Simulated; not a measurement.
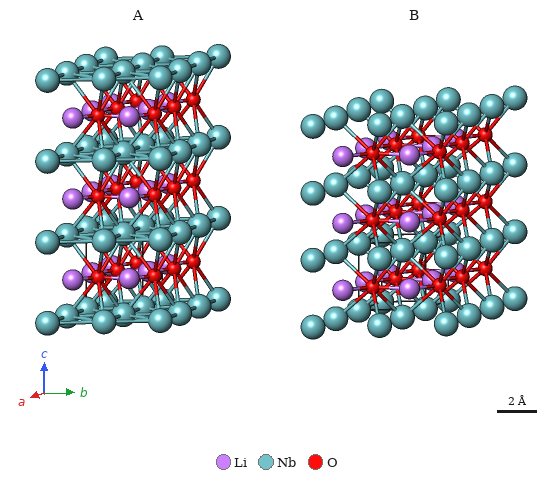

Two geometries of a crystal of LiNbO (a generated structure, set up in P-6m2) (coarse preliminary run), drawn at one scale. One is the start of a relaxation, the other its converged end. Style: ball-and-stick. Shown: the cell of the calculation, repeated 3 × 2 × 3 with one cell outlined, slightly off an axis.

Level of theory: DFT PBE, scalar-relativistic, plane waves, PAW. Settings: plane-wave cutoff 420 eV; k-point mesh 6 × 6 × 6; occupations gaussian; smearing width 0.1 eV; collinear spin; cell and atoms relaxed; force threshold 0.04 eV/Å; at most 70 steps.

### Which geometry has the lower energy?

Structure A is the relaxed one. Over 8 accepted moves (10 points after the start) the energy falls by 384 meV per atom. All forces vanish by symmetry, so only the cell relaxes. Pressure: −11.85 GPa at the start and 0.05 GPa at the end. At 2 points the geometry stayed and the basis and grid were re-selected for the new cell (energy shift of 11.4 meV per atom at most each time). No atom moves by more than 0.005 Å relative to the cell. The drawn cell changes as follows: a = b 3.524 → 2.982 Å (−15.4 %), c 3.514 → 4.251 Å (+21.0 %); the volume changes by −13.4 %. Among the contacts that change: Nb–Nb 3.524 → 2.982 Å, Li–O 2.035 → 1.722 Å, Li–Nb 2.688 → 2.735 Å, Nb–O 2.688 → 2.735 Å. Bond angles that change, for instance: O–Nb–O 81.6° → 102.0°, O–Nb–O 81.9° → 66.1°, O–Nb–O 135.5° → 143.3°. The space group stays P-6m2 (No. 187).

Timing: the PBE cell relaxation behind this (3 atoms in its input) took 2 min (wall time) on one thread of Intel Xeon Platinum 8259CL (Skylake/Cascade Lake), with a peak memory of 0.4 GiB. Command: `dft run input.yaml --threads 1 --pin off --max-ram 2560MiB --backend cpu --events-out ev --progress --plain --runs-dir out`. The host was shared, so the time is rough. The program was a development build.
